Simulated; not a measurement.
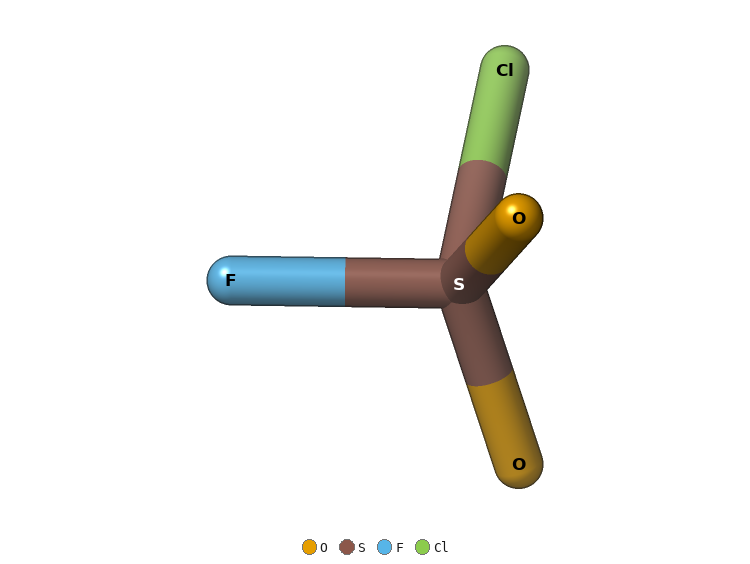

The structure as it stands in the input.

Input:

```yaml
crystal:
  periodic: [false, false, false]
  atoms:
    - {symbol: O, position_ang: [-0.123497, -0.162692, 1.503039]}
    - {symbol: S, position_ang: [0.100211, -0.145145, 0.111166]}
    - {symbol: O, position_ang: [1.158043, -0.828959, -0.522123]}
    - {symbol: F, position_ang: [-1.214700, -0.608716, -0.568407]}
    - {symbol: Cl, position_ang: [0.079933, 1.745522, -0.523686]}
basis:
  gaussian: {orbitals: "6-31G*"}
hamiltonian: {xc: {name: r2SCAN}}
md: {timestep: 1 fs, n_steps: 30, ensemble: nvt_langevin, temperature: 700, initial_velocities: maxwell_boltzmann, friction: 0.01, seed: 357}
```

It was started with:

```sh
dft run in.yaml --threads 4 --pin off --events-out ev --progress --plain --max-ram 10444MiB
```

Result (its end):

```
mean field -30161.32859055 eV, -1108.4083816198 hartree, gradient 1.7e-5 eV, S^2 0.000000; 1 other end points of the search recorded, 0 dependent functions left out
the calculation of the forces begins
reference -30161.32859585 eV, -1108.4083818148 hartree; 29, 29 occupied and 54, 54 virtual orbitals, 835 factors
md step    30: t =    30.00 fs  T =   551.0 K  F+E_penalty+E_count = -30161.32859055 eV  E_kin = 0.356086 eV  (30 SCF iters)
Total energy: -30161.32859585 eV, -1108.4083818148 hartree
Atom 0 at    -0.023398    -0.196771     1.579085 Å, force    -0.643045     0.349527     2.153454 eV/Å
Atom 1 at     0.150527    -0.172090     0.178321 Å, force    -0.535942     0.777775    -3.594661 eV/Å
Atom 2 at     1.176035    -0.940052    -0.480262 Å, force     0.058504     0.007316    -0.199316 eV/Å
Atom 3 at    -1.265668    -0.462920    -0.582289 Å, force     0.586537    -0.603841     0.849010 eV/Å
Atom 4 at     0.071929     1.781719    -0.679640 Å, force     0.533946    -0.530778     0.791512 eV/Å
Dipole moment:    -0.076439     0.070165    -0.008111 e Å
```

Self-consistency was reached.

Cost: the run behind this (5 atoms in its input) took 47 s of wall time on 4 threads of Arm Neoverse V1. The host was shared with other jobs. The program was a development build.
